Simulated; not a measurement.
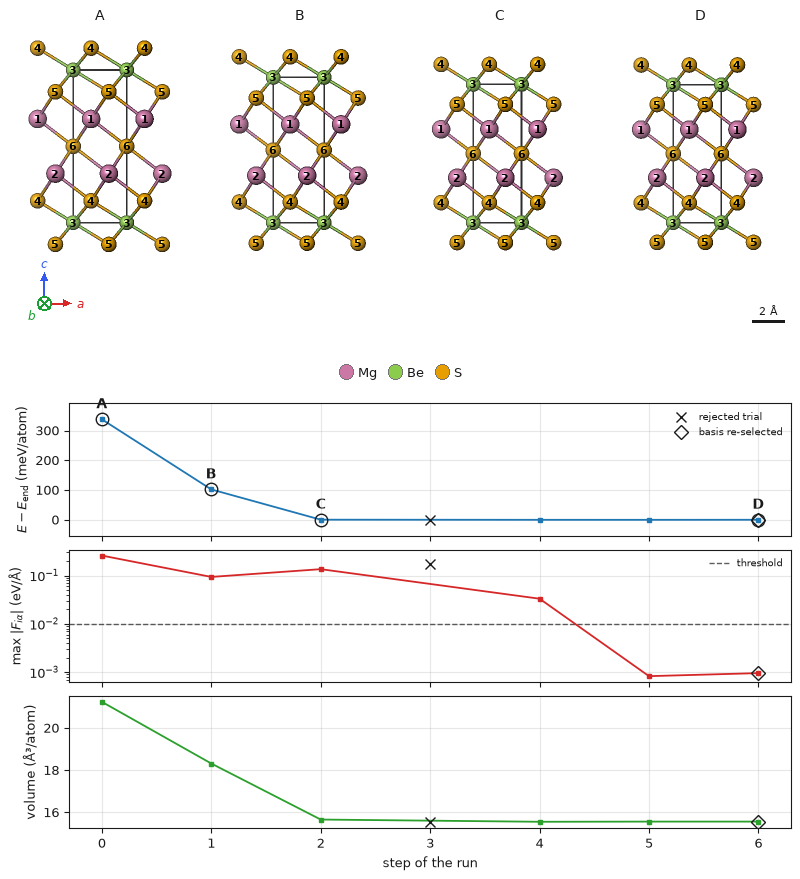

Frames of a relaxation of a crystal of Mg₂BeS₃ (built on the K2NaCl3-164 type type), marked on the history of the run. Style: ball-and-stick. Shown: the cell of the calculation, along the b axis.

Theory: DFT, PBEsol, plane waves, PAW. (plane-wave cutoff 420 eV; k-point mesh 6 × 6 × 2; occupations fermi dirac; smearing width 0.03 eV; no spin polarisation; cell and atoms relaxed; force threshold 0.01 eV/Å; at most 120 steps)

Question: What happens along the run?

Answer: The largest moves relative to the cell, 0.034 Å, are those of Mg1 and Mg2. Mg1 goes along −c. Largest moves by element: Mg 0.034 Å, S 0.003 Å. Be stays in place. Cell: a = b 3.904 → 3.516 Å (−9.9 %), c 9.655 → 8.720 Å (−9.7 %). Volume −26.7 %. Some distances before and after: Mg1–S6 2.840 → 2.541 Å, Mg1–S5 2.834 → 2.574 Å, Be3–S4 2.643 → 2.384 Å. The space group stays P-3m1 (No. 164). The energy falls by 338 meV per atom in 4 accepted moves (6 points after the start). Largest force component: 0.26 eV/Å at the start, 0.00096 eV/Å at the end. The pressure goes from −14.60 to 0.01 GPa. The line search rejected the trial step at point 3 of the run, counted from 0. At 1 point the geometry stayed and the basis and grid were re-selected for the new cell (energy shift of 0.2 meV per atom at most each time). Cost: 8.8 s on 2 threads of Arm Neoverse V1 (shared host), peak memory 0.39 GiB. Energy changes below include the shifts from bases selected anew. From step 0 to 1: Mg atoms move most (0.02 Å), volume −13.8 %, energy −236 meV per atom. From step 1 to 2: S atoms move most (0.02 Å), volume −14.5 %, energy −102 meV per atom. From step 2 to 6: volume −0.6 %, energy −0.3 meV per atom.
